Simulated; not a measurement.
**Single-point calculation, with input and output: GaN**

System: GaN (slab, 8 atoms in the cell).
Method: DFT, PBE, all-electron LAPW, scalar-relativistic.

It belongs to a series of runs on one base structure; here: no images along the normal, LAPW.

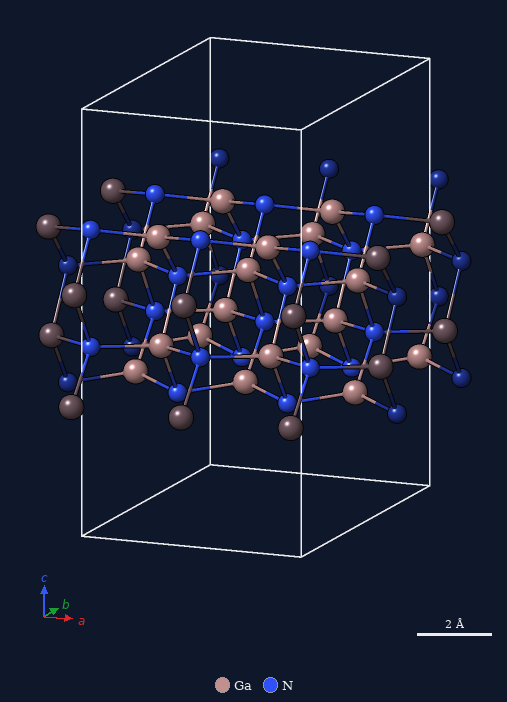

Figure 1. The structure as given in the input (ball-and-stick view of the 2 × 2 repeat of the cell, with the vacuum cut short, seen slightly off an axis; neighbours outside the cell are drawn fainter).

## What the run reported

```tsv
quantity	value
outcome	refused by the program
hardware	3 threads of Intel Xeon (Sapphire Rapids), 64 GiB of memory available, shared host
```

## Diagnosis

The program refused the input: “memory limit exceeded: the `scf loop` phase needs 8.30 GiB against the run's memory maximum of 8.00 GiB; largest carriers: full-potential basis 7.00 GiB, unmodelled-tail allowance 0.33 GiB, full-potential band sums 0.32 GiB, wavefunctions 0.24 GiB, density mixer 0.14 GiB …”

## Input
```yaml
crystal:
  lattice:
    - [3.2162655415, 0.0, 0.0]
    - [0.0, 4.548486349, 0.0]
    - [0.0, 0.0, 20.8244]
  atoms:
    - { symbol: Ga, position: [0.0, 0.8388526435, 0.3947853168] }
    - { symbol: "N", position: [0.5, 0.6389935216, 0.382653799] }
    - { symbol: Ga, position: [0.5, 0.3829061591, 0.4578318805] }
    - { symbol: "N", position: [0.0, 0.1392475027, 0.4609881114] }
    - { symbol: Ga, position: [0.0, 0.8829059907, 0.5421681966] }
    - { symbol: "N", position: [0.5, 0.6392475581, 0.5390118535] }
    - { symbol: Ga, position: [0.5, 0.3388527974, 0.6052146868] }
    - { symbol: "N", position: [0.0, 0.1389938268, 0.6173461546] }
  periodic: [true, true, false]
kpoints:
  mp_grid: { grid: [8, 6, 1] }
scf:
  occupations: { method: fermi_dirac, width: 0.02 }
hamiltonian:
  xc: pbe
  pseudopotentials: { kind: all_electron, lapw: { basis_error: 0.001 } }
output:
  forces: true
  stress: true
  eigenvalues: true
```

Run as:
```bash
dft run input.yaml --threads 3 --pin off --max-ram 8192MiB --backend cpu --events-out ev --progress --plain --runs-dir out
```

## The program's output
```
Warning: crystal.periodic: the lattice vector that does not repeat stood 0.000° off the slab's normal, 20.824 Å along it as the deck builds it. The run solves the slab on a vector along the normal, 33.575 Å long, with every atom where it was (on the deck's vector they left 15.94 Å outside them, and the widest stretch free of ions among them is 1.62 Å). A fractional position that the run reports is one of the run's cell, which starts as this one, and not of the deck's: it goes into a deck with that cell's vectors. The slab on that cell runs as it stands in a deck that lists each atom with its symbol and moment, types crystal.periodic and leaves out crystal.checkpoint, crystal.saddle_side, crystal.structure_sha256, crystal.space_group, crystal.setting, crystal.reduce_to_primitive, crystal.supercell, crystal.defects and each atom's wyckoff. Where those keys changed the vectors of the plane, lay the indices of each lattice_plane and lattice_line anew on these rows. Along the normal they count this vector already. An outside_sphere can name other atoms there (type this run's as sites). In the order of the run's atom list the slab is: crystal.lattice: [[3.2162655415, 0.0, 0.0], [0.0, 4.548486349, 0.0], [0.0, 0.0, 33.57465497991328]]; position: [0.0, 0.8388526435, 0.24486230330850467]; position: [0.49999999999999994, 0.6389935216, 0.23733783047548637]; position: [0.49999999999999994, 0.3829061591, 0.283966409125817]; position: [0.0, 0.1392475027, 0.28592403504314307]; position: [0.0, 0.8829059906999999, 0.3362753064784049]; position: [0.49999999999999994, 0.6392475581, 0.3343176109699637]; position: [0.49999999999999994, 0.3388527974, 0.3753793667079547]; position: [0.0, 0.1389938268, 0.38290380852888956];
Warning: the atoms were moved onto the symmetric positions of the space group found under crystal.symmetry.tolerance 1.0e-5 (fractional; no operation is sought that the atoms, as they stand in a round, miss by more than twice it, and no atom is moved by as much as it), and the run uses the moved positions. Before a round's move an operation carried an atom to 1.78e-6 Å from where it should land, the largest such distance. Atom 2 (counting from 0) moved farthest, by 8.91e-7 Å; the longest move in fractions of the cell, of whichever atom, is 0.01 of the tolerance, in 1 round. To run the atoms as typed, lower crystal.symmetry.tolerance until the operations that they miss are no longer found, or set crystal.symmetry.detect: false (a key that needs symmetry detection or time reversal refuses this as the deck is read). The cell that the run holds for the slab and the positions used, fractions of it, in the order of the run's atom list, to be typed as slab_cell_height_set says: crystal.lattice: [[3.2162655415, 0.0, 0.0], [0.0, 4.548486349, 0.0], [0.0, 0.0, 33.57465497991328]]; position: [0.0, 0.8388527204499999, 0.24486230213004548]; position: [0.49999999999999994, 0.6389936742, 0.2373378448030689]; position: [0.49999999999999994, 0.3829060748999999, 0.28396638515347655]; position: [0.0, 0.13924753040000004, 0.28592404586636017]; position: [0.0, 0.8829060749, 0.3362752825060645]; position: [0.49999999999999994, 0.6392475303999999, 0.3343176217931808]; position: [0.49999999999999994, 0.33885272045000003, 0.3753793655294955]; position: [0.0, 0.1389936742, 0.38290382285647206];
crystal.periodic: the lattice vector that does not repeat stood 0.000° off the slab's normal, 20.824 Å along it as the deck builds it. The run solves the slab on a vector along the normal, 33.575 Å long, with every atom where it was (on the deck's vector they left 15.94 Å outside them, and the widest stretch free of ions among them is 1.62 Å). A fractional position that the run reports is one of the run's cell, which starts as this one, and not of the deck's: it goes into a deck with that cell's vectors. The slab on that cell runs as it stands in a deck that lists each atom with its symbol and moment, types crystal.periodic and leaves out crystal.checkpoint, crystal.saddle_side, crystal.structure_sha256, crystal.space_group, crystal.setting, crystal.reduce_to_primitive, crystal.supercell, crystal.defects and each atom's wyckoff. Where those keys changed the vectors of the plane, lay the indices of each lattice_plane and lattice_line anew on these rows. Along the normal they count this vector already. An outside_sphere can name other atoms there (type this run's as sites). In the order of the run's atom list the slab is: crystal.lattice: [[3.2162655415, 0.0, 0.0], [0.0, 4.548486349, 0.0], [0.0, 0.0, 33.57465497991328]]; position: [0.0, 0.8388526435, 0.24486230330850467]; position: [0.49999999999999994, 0.6389935216, 0.23733783047548637]; position: [0.49999999999999994, 0.3829061591, 0.283966409125817]; position: [0.0, 0.1392475027, 0.28592403504314307]; position: [0.0, 0.8829059906999999, 0.3362753064784049]; position: [0.49999999999999994, 0.6392475581, 0.3343176109699637]; position: [0.49999999999999994, 0.3388527974, 0.3753793667079547]; position: [0.0, 0.1389938268, 0.38290380852888956];
LAPW: plane waves up to 11.042 Å⁻¹, error target 1.0e-3 eV per atom; small_component_spin mean_spin; N in spheres of 0.814 Å, 7 of its electrons in bands, Dirac shells []; Ga in spheres of 1.051 Å, 21 of its electrons in bands, Dirac shells [] (how accurate: hamiltonian.pseudopotentials.lapw.basis_error, Limitations)
Engine: dft, x86_64-unknown-linux-gnu
Pseudopotentials: kind: all_electron
Pseudopotential: Ga, LAPW, valence charge 21, lapw/all_electron/scalar/gaussian/Ga, Koelling and Harmon's equation, gaussian nucleus
Pseudopotential: N, LAPW, valence charge 7, lapw/all_electron/scalar/gaussian/N, Koelling and Harmon's equation, gaussian nucleus
Functional definition: PBE
  parameter kappa = 0.804
  parameter beta = 0.06672455060314922
  exchange = pbe_x(kappa = kappa, mu = beta*pi^2/3)
  correlation = pbe_c(beta = beta)
Error: memory limit exceeded: the `scf loop` phase needs 8.30 GiB against the run's memory maximum of 8.00 GiB; largest carriers: full-potential basis 7.00 GiB, unmodelled-tail allowance 0.33 GiB, full-potential band sums 0.32 GiB, wavefunctions 0.24 GiB, density mixer 0.14 GiB; a smaller basis.ecutwfc or, where none is typed, a larger hamiltonian.pseudopotentials.lapw.basis_error lowers the `full-potential` rows, and so do fewer k-points and bands; a spill directory would not be enough: with 20 of 20 wavefunction blocks spilled the largest phase would still need 8.07 GiB
with nothing else changed it takes a maximum of at least 8.30 GiB, with nothing to spare, and 9.13 GiB leaves up to a tenth: --max-ram 9.13GiB where that set the maximum, else more of the term that did, and with no share typed, where 9.13 GiB is over 0.88 of the host's memory or its container's limit, a share of 0.88 or more that holds the maximum too (--max-ram-frac F), where one does; The budget is ten elevenths of this run's memory maximum, which was set by `override`, `--max-ram`. Only more of that lifts it, as far as the next of its terms, where there is one: `probe`, the memory found free on the host or within its container's limit (plus what this process already holds); `hard-limit-fraction`, `--max-ram-frac`'s share of the host's memory or its container's limit, at most the whole. Or run on fewer --threads (every phase holds memory for each worker), or reduce the deck (k-points, bands, cutoff, basis.xc_grid; a resume cannot: its deck is fixed); --dry-run prints the memory plan (there is none under scf.eigensolver.kind: dense, nor of a phonons: deck that is refused for the q-mesh of its integrals; under relax.cell it leaves out what runs after the relaxation; the manual's page Python interface lists what else it leaves out, under The engine at run.memory_plan())
```

The run behind this (8 atoms in its input) lasted 0.36 s of wall time on 3 threads of Intel Xeon Platinum 8488C (Sapphire Rapids). The machine was shared, and the program was a development build.
